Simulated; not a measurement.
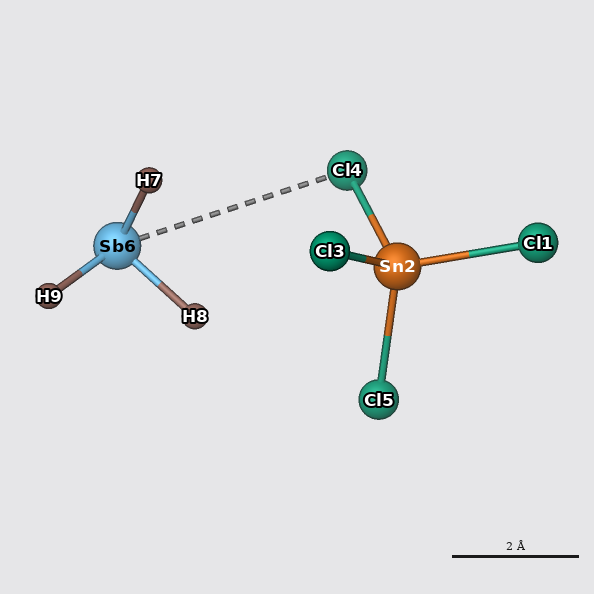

Two molecules or ions; the broken line marks their closest contact (measured against van der Waals radii). The computed structure is the end point of a PBE0-D4/def2-TZVP optimisation. No frequency run is at hand to confirm it as a minimum. Program: an electronic-structure code.

Which two species are they?

Answer. SnCl4 and SbH3 (`[Cl][Sn]([Cl])([Cl])[Cl].[SbH3]`).

How long is the contact?

Answer. Cl4···Sb6 is 3.88 Å.

Give the counterpoise-corrected interaction energy (kcal/mol, monomers kept as in the pair) with CCSD(T)/CBS (MP2 limit from def2-TZVPPD and def2-QZVPPD plus CCSD(T) − MP2); ωB97X-V/def2-TZVPPD; ωB97M-V/def2-TZVPPD; r2SCAN-D4/def2-TZVPPD; B2PLYP (frozen core)/def2-TZVPPD.

```
                                                                      level  interaction energy (kcal/mol)
CCSD(T)/CBS (MP2 limit from def2-TZVPPD and def2-QZVPPD plus CCSD(T) − MP2)                           −2.5
                                                        ωB97X-V/def2-TZVPPD                           −2.4
                                                        ωB97M-V/def2-TZVPPD                           −2.6
                                                      r2SCAN-D4/def2-TZVPPD                           −2.0
                                           B2PLYP (frozen core)/def2-TZVPPD                           −0.2
```

Time and hardware: 12 of the runs behind this (inputs of 4 to 9 atoms) needed 3.3 to 7.5 s of wall time each (median 4.1 s), on one NVIDIA H100 GPU, with 2 threads (processor not recorded). Of these: r2SCAN-D4/def2-TZVPPD (3 runs), 3.6 to 4 s each; wB97M-V/def2-TZVPPD (3 runs), 3.7 to 7 s each. Each time covers all that its run computed. Some GPUs were shared, so the times are rough. The program was a development build.
